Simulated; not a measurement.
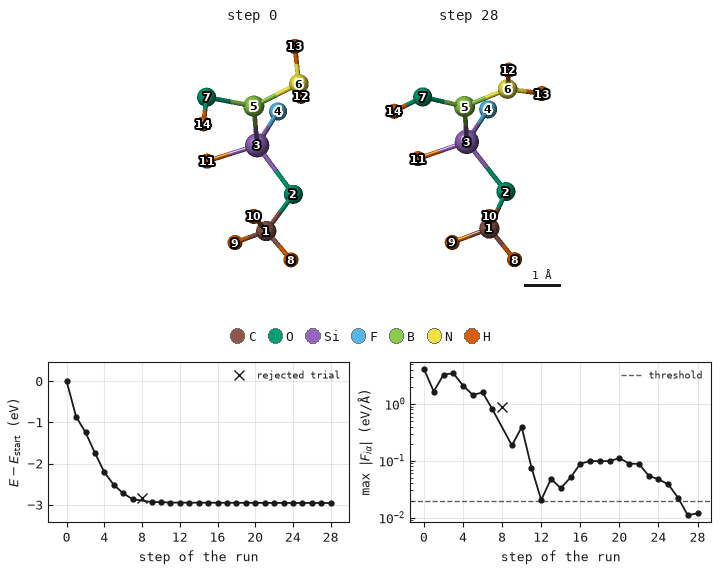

First and last geometry of a relaxation of CH7BFNO2Si, with the history of the run. The picture is a ball-and-stick view, seen from a free direction.

The run prepares the start of a later molecular dynamics calculation, from a guessed geometry.

Theory: UKS BLYP/STO-3G.

The input:
```yaml
crystal:
  periodic: [false, false, false]
  atoms:
    - { symbol: C, position_ang: [-0.4938, -2.1887, 0.1364] }
    - { symbol: O, position_ang: [-1.3477, -1.126, -0.4167] }
    - { symbol: Si, position_ang: [-1.1419, 0.3226, 0.4973] }
    - { symbol: F, position_ang: [-2.3435, 1.3664, 0.2629] }
    - { symbol: B, position_ang: [0.5189, 1.2048, -0.0818] }
    - { symbol: "N", position_ang: [0.662, 1.6777, -1.5106] }
    - { symbol: O, position_ang: [1.6262, 1.4429, 0.8935] }
    - { symbol: H, position_ang: [-0.6479, -3.0436, -0.4894] }
    - { symbol: H, position_ang: [-0.8409, -2.372, 1.2097] }
    - { symbol: H, position_ang: [0.5417, -1.8827, 0.0994] }
    - { symbol: H, position_ang: [-1.0231, 0.0075, 1.9671] }
    - { symbol: H, position_ang: [1.5355, 1.2049, -1.8736] }
    - { symbol: H, position_ang: [0.8026, 2.7155, -1.5085] }
    - { symbol: H, position_ang: [2.139, 0.6415, 0.8432] }
magnetization:
  spin_polarized: true
basis:
  gaussian: { orbitals: STO-3G }
hamiltonian:
  xc: blyp
relax:
  f_tol: 0.02
  max_steps: 40
```

Command:
```bash
dft run input.yaml --threads 1 --pin off --max-ram 2048MiB --backend cpu --events-out ev --progress --plain --runs-dir out
```

### Read the history and describe the run.

It converged. The largest move after the best rigid fit is that of H13, 1.58 Å. Largest moves by element: H 1.58 Å, N 0.34 Å, O 0.28 Å, B 0.26 Å, Si 0.22 Å, C 0.21 Å. Some distances before and after: B5–O7 1.495 → 1.403 Å, B5–N6 1.512 → 1.422 Å, O7–H14 0.953 → 1.032 Å, Si3–F4 1.609 → 1.660 Å. Among the angles between lasting bonds that change: B5–N6–H12 105.2° → 123.7°, B5–N6–H13 108.7° → 124.4°, O2–Si3–F4 112.2° → 100.9°. Among other motions, groups turn about B5–O7 by about 90°. Over 27 accepted moves (28 points after the start) the energy falls by 2.954 eV. Largest force component: 4.1 eV/Å at the start, 0.012 eV/Å at the end. The line search rejected the trial step at point 8 of the run, counted from 0.

```
step  E − E(0), eV  largest force component, eV/Å      note
   0        0.0000                         4.1050          
   1       -0.8607                         1.6515          
   2       -1.2391                         3.2832          
   3       -1.7401                         3.4574          
   4       -2.2074                         2.1055          
   5       -2.5152                         1.4389          
   6       -2.7206                         1.5917          
   7       -2.8626                         0.8062          
   8       -2.8280                         0.8801  rejected
   9       -2.9319                         0.1859          
  10       -2.9330                         0.3920          
  11       -2.9442                         0.0760          
  12       -2.9455                         0.0204          
  13       -2.9464                         0.0479          
  14       -2.9472                         0.0330          
  15       -2.9477                         0.0508          
  16       -2.9483                         0.0887          
  17       -2.9490                         0.0990          
  18       -2.9500                         0.0986          
  19       -2.9507                         0.0986          
  20       -2.9513                         0.1117          
  21       -2.9518                         0.0891          
  22       -2.9525                         0.0879          
  23       -2.9532                         0.0545          
  24       -2.9537                         0.0472          
  25       -2.9540                         0.0385          
  26       -2.9541                         0.0223          
  27       -2.9542                         0.0110          
  28       -2.9542                         0.0119
```

Limits of the set-up: STO-3G is a minimal basis, so the numbers are rough.

Run time: the BLYP/STO-3G relaxation behind this (14 atoms in its input) took 2.7 min of wall time on one thread of Arm Neoverse V2, with a peak memory of 0.25 GiB. The host was shared, so the time is rough. The program was a development build.
